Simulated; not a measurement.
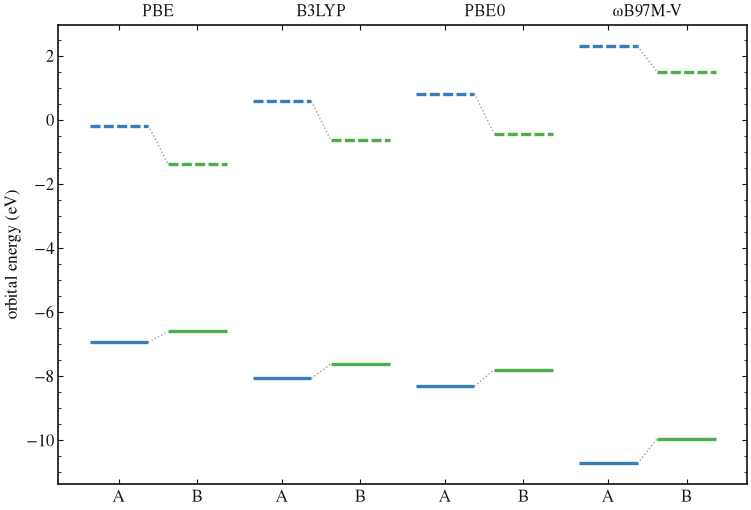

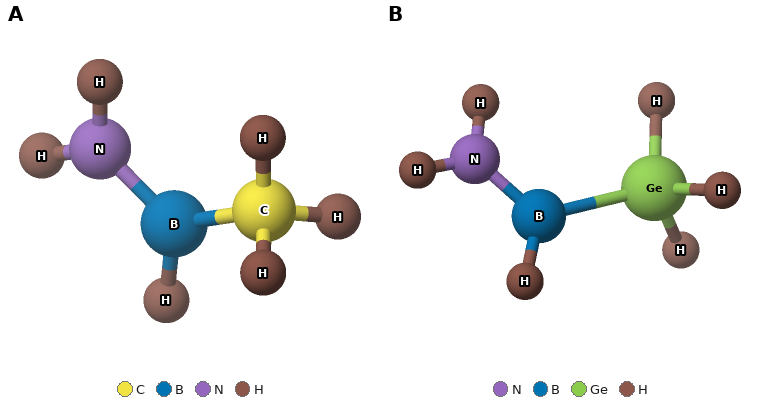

One change: A, CH₆BN (SMILES CBN), becomes B, BGeNH₆ (SMILES N[BH][GeH3]). CH₃ on B is replaced by GeH₃. HOMO (solid) and LUMO (dashed) computed in def2-TZVPP at PBE0-D4/def2-TZVP geometries, both minima by their frequencies, gas phase. Empty levels above zero depend strongly on the basis.

> What does the change do to HOMO and LUMO?

PBE: the HOMO rises by 0.34 eV, the LUMO falls by 1.19 eV, and the separation goes from 6.77 to 5.24 eV. B3LYP: the HOMO rises by 0.45 eV, the LUMO falls by 1.22 eV, and the separation goes from 8.65 to 6.98 eV. PBE0: the HOMO rises by 0.51 eV, the LUMO falls by 1.25 eV, and the separation goes from 9.14 to 7.37 eV. ωB97M-V: the HOMO rises by 0.77 eV, the LUMO falls by 0.80 eV, and the separation goes from 13.02 to 11.45 eV.

> Do the functionals agree on the effect?

They agree on the direction for both levels; the HOMO shift lies between 0.34 and 0.77 eV and the LUMO shift between −1.25 and −0.80 eV, while the separations themselves differ by up to 6.3 eV between functionals.
